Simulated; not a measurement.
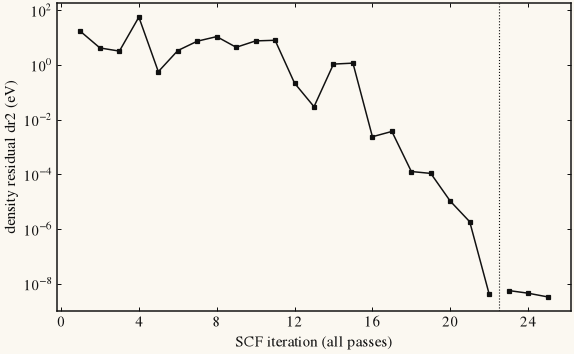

The plot shows the SCF iterations of a calculation: density residual dr2. The dotted line parts a first SCF on fewer bands from the closing SCF on all bands, which starts from the first one's density.

CeSi$_{2}$Bi$_{2}$C (6 atoms in the cell), run with an electronic-structure code.

```
crystal:
  lattice:
    - [4.578435, 0.0, 0.0]
    - [0.0, 4.578435, 0.0]
    - [0.0, 0.0, 6.03044]
  atoms:
    - { symbol: Ce, position: [0.0, 0.0, 0.0] }
    - { symbol: Si, position: [0.5, 0.5, 0.224] }
    - { symbol: Si, position: [0.5, 0.5, 0.776] }
    - { symbol: Bi, position: [0.0, 0.5, 0.5] }
    - { symbol: Bi, position: [0.5, 0.0, 0.5] }
    - { symbol: C, position: [0.0, 0.0, 0.5] }
  symmetry: { tolerance: 0.0003 }
kpoints:
  mp_grid: { grid: [4, 4, 3], shift: [0, 0, 0] }
magnetization:
  spin_polarized: false
scf:
  occupations: { method: tetrahedron }
hamiltonian:
  pseudopotentials: { kind: paw }
  xc: r2scan
  hubbard:
    projectors: all-electron-ortho-atomic
    sites: [{ species: Ce, l: f, u: 4.93, j: 0.43 }]
basis:
  ecutwfc: 500
output:
  forces: true
  stress: true
  eigenvalues: true
accuracy: medium
```

Launched with:
```bash
dft run input.yaml --threads 1 --pin off --max-ram 2560MiB --backend cpu --events-out ev --progress --plain --runs-dir out
```

Question: How did this run end?

Answer: The run converged; it took 25 iterations in all. There are 2 passes, of 22 and 3 iterations. In pass 1 (steps counted along the axis), the residual falls unevenly and jumps up by a factor of two or more 4 times on the way down, most sharply at step 14 (by a factor of about 40).

Time and hardware: the run behind this (6 atoms in its input) took 63 s on one thread of Arm Neoverse N1. The host was shared, so the time is rough. The program was a development build.
